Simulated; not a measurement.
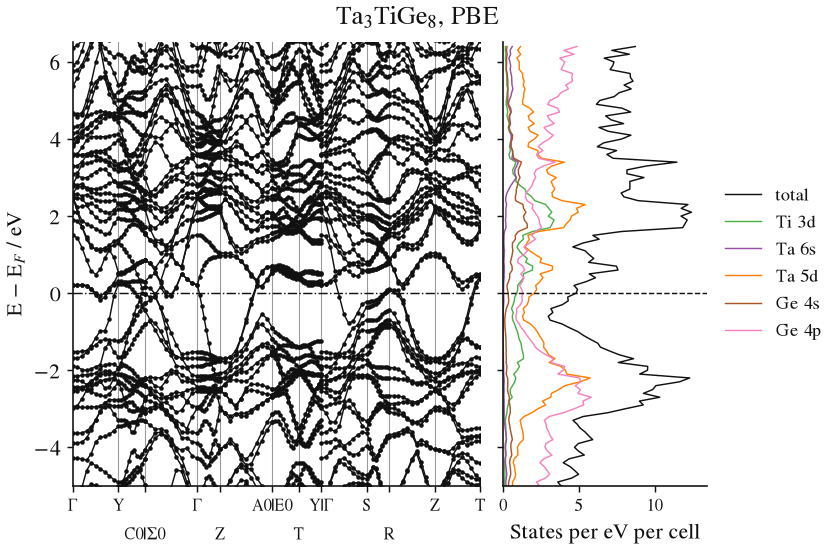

Band structure and density of states. Energies are counted from the Fermi level. The partial curves are projected on Löwdin-orthogonalised atomic shells.

System: Ta3TiGe8, space group C222, 12 atoms in the cell.

Level of theory: DFT PBE, scalar-relativistic, plane waves, PAW, no spin polarisation, 8×8×4 k mesh, 420 eV cutoff, Gaussian smearing of 0.1 eV.

**Is there a gap at the Fermi level?**

A metal: bands cross the Fermi level along this path.

**What is the density of states at the Fermi level?**

The density of states at the Fermi level is about 4.6 per eV and cell (mean within 0.25 eV), or 0.38 per atom.

**On which lines of the path do bands cross the Fermi level?**

Bands cross the Fermi level on Γ–Y, Y–C0, Σ0–Γ, Γ–Z, Z–A0, Γ–S, S–R, R–Z and Z–T, and not on E0–T and T–Y.

The structure is an invented one, so it need not be a known or stable phase. Spin-orbit coupling is left out, which matters for Ta.

Time and hardware: the PBE single point behind this (12 atoms in its input) took 2.3 min on 4 threads of Intel Xeon at 2.7 GHz, with a peak memory of 2.1 GiB. The host was shared, and the program was a development build.
